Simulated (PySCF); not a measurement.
**Property calculation, with input and output: C2H6SZn (part 2 of 2)**

The same run, continued: C2H6SZn, SMILES C[S][Zn][CH3]; HF/aug-cc-pVDZ, RHF (PySCF 2.14.0). The geometry comes from this level: PBE0-D4/def2-TZVP.

Geometry of the input (Å):
```
C  -0.6612  1.9837  -1.1346
S  0.8178  1.7802  -0.0857
Zn 0.6618  -0.2974  0.5343
C  0.5491  -2.1445  1.1026
H  -0.6367  1.3252  -2.0020
H  -1.5811  1.8205  -0.5745
H  -0.6530  3.0151  -1.4871
H  1.4059  -2.4027  1.7290
H  -0.3613  -2.3165  1.6806
H  0.5421  -2.8145  0.2402
```

Figures and captions count atoms from 1; PySCF's output counts them from 0.

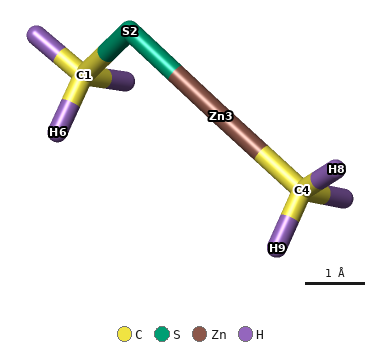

The structure as given in the input (stick view, seen at a tilt; atoms are numbered from 1 in the order of the input). Sticks mark near contacts.

**The program's output, continued**
```
MO #97  energy= 0.684721411803911  occ= 0
MO #98  energy= 0.694353207438401  occ= 0
MO #99  energy= 0.6998613440301    occ= 0
MO #100 energy= 0.70201018638334   occ= 0
MO #101 energy= 0.742204095179445  occ= 0
MO #102 energy= 0.748668988989782  occ= 0
MO #103 energy= 0.766630770529267  occ= 0
MO #104 energy= 0.799069758118486  occ= 0
MO #105 energy= 0.80860442280342   occ= 0
MO #106 energy= 0.831672615017961  occ= 0
MO #107 energy= 0.84438586012415   occ= 0
MO #108 energy= 0.991206419734885  occ= 0
MO #109 energy= 1.00110882067761   occ= 0
MO #110 energy= 1.01214735906414   occ= 0
MO #111 energy= 1.01388560736128   occ= 0
MO #112 energy= 1.0415438921266    occ= 0
MO #113 energy= 1.06058699816417   occ= 0
MO #114 energy= 1.0901256432456    occ= 0
MO #115 energy= 1.12010514089335   occ= 0
MO #116 energy= 1.13495746376318   occ= 0
MO #117 energy= 1.15027260131913   occ= 0
MO #118 energy= 1.16255338723739   occ= 0
MO #119 energy= 1.17216239426364   occ= 0
MO #120 energy= 1.2044266652419    occ= 0
MO #121 energy= 1.22840718395529   occ= 0
MO #122 energy= 1.25281972745461   occ= 0
MO #123 energy= 1.29942157208995   occ= 0
MO #124 energy= 1.30543530581891   occ= 0
MO #125 energy= 1.3232877336688    occ= 0
MO #126 energy= 1.34802080792308   occ= 0
MO #127 energy= 1.43126124968488   occ= 0
MO #128 energy= 1.44270889750564   occ= 0
MO #129 energy= 1.44831350906598   occ= 0
MO #130 energy= 1.452138619168     occ= 0
MO #131 energy= 1.49103210031473   occ= 0
MO #132 energy= 1.56775870135121   occ= 0
MO #133 energy= 1.57914727954692   occ= 0
MO #134 energy= 1.61989964822181   occ= 0
MO #135 energy= 1.67730856445271   occ= 0
MO #136 energy= 1.76566292934051   occ= 0
MO #137 energy= 1.81176674990397   occ= 0
MO #138 energy= 1.81976061845199   occ= 0
MO #139 energy= 1.84981383871314   occ= 0
MO #140 energy= 1.88145786775135   occ= 0
MO #141 energy= 1.89882652059608   occ= 0
MO #142 energy= 1.90171214909392   occ= 0
MO #143 energy= 1.93376397117005   occ= 0
MO #144 energy= 1.96088407564182   occ= 0
MO #145 energy= 1.98161239777545   occ= 0
MO #146 energy= 2.00666470222557   occ= 0
MO #147 energy= 2.01249831922547   occ= 0
MO #148 energy= 2.02640781147803   occ= 0
MO #149 energy= 2.06639594619534   occ= 0
MO #150 energy= 2.07960814650677   occ= 0
MO #151 energy= 2.10328631174272   occ= 0
MO #152 energy= 2.12659185055756   occ= 0
MO #153 energy= 2.1876538211679    occ= 0
MO #154 energy= 2.23091323418892   occ= 0
MO #155 energy= 2.23131784202087   occ= 0
MO #156 energy= 2.26724522520662   occ= 0
MO #157 energy= 2.26909676552242   occ= 0
MO #158 energy= 2.27815480939204   occ= 0
MO #159 energy= 2.30228585369403   occ= 0
MO #160 energy= 2.31867678181578   occ= 0
MO #161 energy= 2.4485794942808    occ= 0
MO #162 energy= 2.52730729686792   occ= 0
MO #163 energy= 2.53724418051918   occ= 0
MO #164 energy= 2.55228009932785   occ= 0
MO #165 energy= 2.68331859407143   occ= 0
MO #166 energy= 2.68957721658486   occ= 0
MO #167 energy= 2.71898419185931   occ= 0
MO #168 energy= 2.84691069325308   occ= 0
MO #169 energy= 2.88830001166023   occ= 0
MO #170 energy= 2.93703629797335   occ= 0
MO #171 energy= 2.97530853760734   occ= 0
MO #172 energy= 2.98420720768344   occ= 0
MO #173 energy= 2.9970376280748    occ= 0
MO #174 energy= 3.84117922410011   occ= 0
MO #175 energy= 4.35610338144579   occ= 0
MO #176 energy= 4.36742667630525   occ= 0
MO #177 energy= 4.53927109112995   occ= 0
MO #178 energy= 4.63502285318929   occ= 0
MO #179 energy= 5.04324239611886   occ= 0
MO #180 energy= 7.09136239711615   occ= 0
MO #181 energy= 7.09576364572112   occ= 0
MO #182 energy= 7.16390793224854   occ= 0
MO #183 energy= 7.18096710831067   occ= 0
MO #184 energy= 7.31997874878277   occ= 0
MO #185 energy= 7.34604596032953   occ= 0
MO #186 energy= 7.58622103608342   occ= 0
 ** Mulliken pop on meta-lowdin orthogonal AOs  **
 ** Mulliken pop  **
pop of  0 C 1s            1.99999
pop of  0 C 2s            1.06258
pop of  0 C 3s            0.00342
pop of  0 C 4s            0.00124
pop of  0 C 2px           1.02219
pop of  0 C 2py           1.12896
pop of  0 C 2pz           1.06902
pop of  0 C 3px           0.00168
pop of  0 C 3py           0.00166
pop of  0 C 3pz           0.00181
pop of  0 C 4px           0.00068
pop of  0 C 4py           0.00053
pop of  0 C 4pz           0.00059
pop of  0 C 3dxy          0.00083
pop of  0 C 3dyz          0.00140
pop of  0 C 3dz^2         0.00135
pop of  0 C 3dxz          0.00294
pop of  0 C 3dx2-y2       0.00194
pop of  0 C 4dxy          0.00019
pop of  0 C 4dyz          0.00106
pop of  0 C 4dz^2         0.00059
pop of  0 C 4dxz          0.00061
pop of  0 C 4dx2-y2       0.00127
pop of  1 S 1s            2.00000
pop of  1 S 2s            1.99997
pop of  1 S 3s            1.77831
pop of  1 S 4s            0.00713
pop of  1 S 5s            0.00167
pop of  1 S 2px           1.99998
pop of  1 S 2py           1.99999
pop of  1 S 2pz           1.99999
pop of  1 S 3px           1.43119
pop of  1 S 3py           1.70823
pop of  1 S 3pz           1.65406
pop of  1 S 4px           0.00500
pop of  1 S 4py           0.00460
pop of  1 S 4pz           0.00816
pop of  1 S 5px           0.00045
pop of  1 S 5py           0.00532
pop of  1 S 5pz           0.00072
pop of  1 S 3dxy          0.00283
pop of  1 S 3dyz          0.00456
pop of  1 S 3dz^2         0.00318
pop of  1 S 3dxz          0.00886
pop of  1 S 3dx2-y2       0.01452
pop of  1 S 4dxy          0.00114
pop of  1 S 4dyz          0.00113
pop of  1 S 4dz^2         0.00110
pop of  1 S 4dxz          0.00018
pop of  1 S 4dx2-y2       0.00081
pop of  2 Zn 1s           1.99999
pop of  2 Zn 2s           1.99992
pop of  2 Zn 3s           1.99952
pop of  2 Zn 4s           0.77416
pop of  2 Zn 5s           0.00369
pop of  2 Zn 6s           0.00072
pop of  2 Zn 7s           0.00040
pop of  2 Zn 2px          1.99999
pop of  2 Zn 2py          1.99999
pop of  2 Zn 2pz          1.99999
pop of  2 Zn 3px          1.99991
pop of  2 Zn 3py          1.99997
pop of  2 Zn 3pz          1.99992
pop of  2 Zn 4px          0.00465
pop of  2 Zn 4py          0.01682
pop of  2 Zn 4pz          0.01055
pop of  2 Zn 5px          0.00134
pop of  2 Zn 5py          0.01740
pop of  2 Zn 5pz          0.00318
pop of  2 Zn 6px          0.00021
pop of  2 Zn 6py          0.00045
pop of  2 Zn 6pz          0.00027
pop of  2 Zn 7px          0.00011
pop of  2 Zn 7py          0.00116
pop of  2 Zn 7pz          0.00027
pop of  2 Zn 3dxy         1.99789
pop of  2 Zn 3dyz         1.99172
pop of  2 Zn 3dz^2        1.99518
pop of  2 Zn 3dxz         1.99982
pop of  2 Zn 3dx2-y2      1.98031
pop of  2 Zn 4dxy         0.00043
pop of  2 Zn 4dyz         0.00150
pop of  2 Zn 4dz^2        0.00055
pop of  2 Zn 4dxz         0.00018
pop of  2 Zn 4dx2-y2      0.00183
pop of  2 Zn 5dxy         0.00046
pop of  2 Zn 5dyz         0.00118
pop of  2 Zn 5dz^2        0.00028
pop of  2 Zn 5dxz         0.00017
pop of  2 Zn 5dx2-y2      0.00083
pop of  2 Zn 6dxy         0.00070
pop of  2 Zn 6dyz         0.00063
pop of  2 Zn 6dz^2        0.00020
pop of  2 Zn 6dxz         0.00015
pop of  2 Zn 6dx2-y2      0.00029
pop of  2 Zn 4f-3         0.00004
pop of  2 Zn 4f-2         0.00003
pop of  2 Zn 4f-1         0.00004
pop of  2 Zn 4f+0         0.00002
pop of  2 Zn 4f+1         0.00000
pop of  2 Zn 4f+2         0.00004
pop of  2 Zn 4f+3         0.00004
pop of  2 Zn 5f-3         0.00037
pop of  2 Zn 5f-2         0.00004
pop of  2 Zn 5f-1         0.00014
pop of  2 Zn 5f+0         0.00013
pop of  2 Zn 5f+1         0.00000
pop of  2 Zn 5f+2         0.00021
pop of  2 Zn 5f+3         0.00006
pop of  3 C 1s            1.99999
pop of  3 C 2s            1.14881
pop of  3 C 3s            0.00573
pop of  3 C 4s            0.00269
pop of  3 C 2px           1.10917
pop of  3 C 2py           1.38501
pop of  3 C 2pz           1.13449
pop of  3 C 3px           0.00070
pop of  3 C 3py           0.01270
pop of  3 C 3pz           0.00202
pop of  3 C 4px           0.00019
pop of  3 C 4py           0.00193
pop of  3 C 4pz           0.00050
pop of  3 C 3dxy          0.00016
pop of  3 C 3dyz          0.00110
pop of  3 C 3dz^2         0.00085
pop of  3 C 3dxz          0.00088
pop of  3 C 3dx2-y2       0.00215
pop of  3 C 4dxy          0.00096
pop of  3 C 4dyz          0.00179
pop of  3 C 4dz^2         0.00029
pop of  3 C 4dxz          0.00100
pop of  3 C 4dx2-y2       0.00092
pop of  4 H 1s            0.89497
pop of  4 H 2s            0.00426
pop of  4 H 3s            0.00177
pop of  4 H 2px           0.00027
pop of  4 H 2py           0.00072
pop of  4 H 2pz           0.00164
pop of  4 H 3px           0.00058
pop of  4 H 3py           0.00033
pop of  4 H 3pz           0.00036
pop of  5 H 1s            0.89498
pop of  5 H 2s            0.00426
pop of  5 H 3s            0.00177
pop of  5 H 2px           0.00170
pop of  5 H 2py           0.00015
pop of  5 H 2pz           0.00078
pop of  5 H 3px           0.00038
pop of  5 H 3py           0.00046
pop of  5 H 3pz           0.00042
pop of  6 H 1s            0.87998
pop of  6 H 2s            0.00504
pop of  6 H 3s            0.00177
pop of  6 H 2px           0.00018
pop of  6 H 2py           0.00189
pop of  6 H 2pz           0.00033
pop of  6 H 3px           0.00072
pop of  6 H 3py           0.00019
pop of  6 H 3pz           0.00053
pop of  7 H 1s            0.89894
pop of  7 H 2s            0.00358
pop of  7 H 3s            0.00120
pop of  7 H 2px           0.00098
pop of  7 H 2py           0.00115
pop of  7 H 2pz           0.00068
pop of  7 H 3px           0.00012
pop of  7 H 3py           0.00102
pop of  7 H 3pz           0.00030
pop of  8 H 1s            0.89983
pop of  8 H 2s            0.00356
pop of  8 H 3s            0.00121
pop of  8 H 2px           0.00113
pop of  8 H 2py           0.00108
pop of  8 H 2pz           0.00061
pop of  8 H 3px           0.00015
pop of  8 H 3py           0.00107
pop of  8 H 3pz           0.00029
pop of  9 H 1s            0.89990
pop of  9 H 2s            0.00356
pop of  9 H 3s            0.00120
pop of  9 H 2px           0.00001
pop of  9 H 2py           0.00177
pop of  9 H 2pz           0.00104
pop of  9 H 3px           0.00021
pop of  9 H 3py           0.00119
pop of  9 H 3pz           0.00012
 ** Mulliken atomic charges  **
charge of    0C =     -0.30655
charge of    1S =     -0.64307
charge of    2Zn =      1.18996
charge of    3C =     -0.81402
charge of    4H =      0.09511
charge of    5H =      0.09510
charge of    6H =      0.10937
charge of    7H =      0.09202
charge of    8H =      0.09107
charge of    9H =      0.09101
Dipole moment(X, Y, Z, Debye): -1.26140, -1.39951, -0.34723
Traceless quadrupole moment (Debye*A):

IAO charges [-0.4364 -0.6665  1.294  -0.9745  0.1308  0.1308  0.1468  0.1255  0.1247
  0.1246]
```

**Key numbers**

```tsv
quantity	value
outcome	converged
total energy	−2254.635206 hartree
basis functions	186
HOMO	−9.16 eV
LUMO	0.58 eV
dipole moment	1.92 D
hardware	1 thread of Intel Xeon @ 2.70GHz, 189 GiB of memory available, shared host
wall time	2.9 min
peak memory	0.13 GiB
```
